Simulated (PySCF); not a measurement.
```
atom    x (Å)    y (Å)    z (Å)
   C   2.9843   1.4743  -0.1150
   N   1.8123   1.5132  -0.9252
   C   0.9885   0.5575  -0.9300
   C   1.0215  -0.7008  -0.2007
   C   1.9182  -1.0455   0.6841
   O   2.6322  -1.4608   1.5111
   C  -0.1018  -1.6845  -0.4662
  Si  -1.6901  -1.2211   0.4747
   O  -2.0616   0.2320  -0.1298
   C  -3.1116   1.0853   0.2158
   H   2.7473   1.7835   0.9072
   H   3.4265   0.4690  -0.0722
   H   3.7126   2.1722  -0.5274
   H   0.1229   0.6711  -1.5699
   H  -0.2712  -1.7298  -1.5415
   H   0.2000  -2.6810  -0.1480
   H  -2.7430  -2.2069   0.2069
   H  -1.4339  -1.1613   1.9168
   H  -4.0743   0.6253  -0.0176
   H  -3.0876   1.3201   1.2818
   H  -3.0000   2.0051  -0.3588
```

Geometry: GFN2-xTB.

Theory: PySCF, PBE0/pcSseg-1, SCF density, gas phase, non-relativistic.

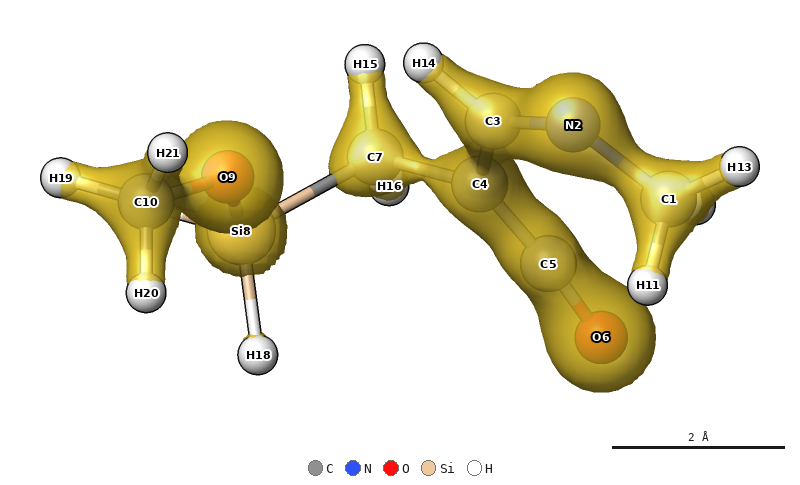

C$_{6}$H$_{11}$NO$_{2}$Si (SMILES C/N=C\C(=C=O)C[SiH2]OC). Isosurface of the electron density at 1.5 e/Å³ (yellow), seen from one side.

Question: What does this surface tell about the bonding?

Answer: At this value the surface falls into five separate pieces. It bridges the sampled C–O (1.17 Å), C–N (1.26 Å) and C–C (1.31 Å) contacts, where the density stays above the isovalue. It is pinched off along the sampled Si–O (1.62 Å) contacts. On the grid the lowest density along these lines, outside the cores, is 3.1 e/Å³ (C–O, 1.17 Å), 2.7 e/Å³ (C–N, 1.26 Å), 2.3 e/Å³ (C–C, 1.31 Å) and 1 e/Å³ (Si–O, 1.62 Å).

Timing: the PBE0/pcSseg-1 NMR shielding run behind this (21 atoms in its input) took 2 min of wall time on one thread of Arm Neoverse N1, with a peak memory of 1.1 GiB. The host was shared with other jobs.
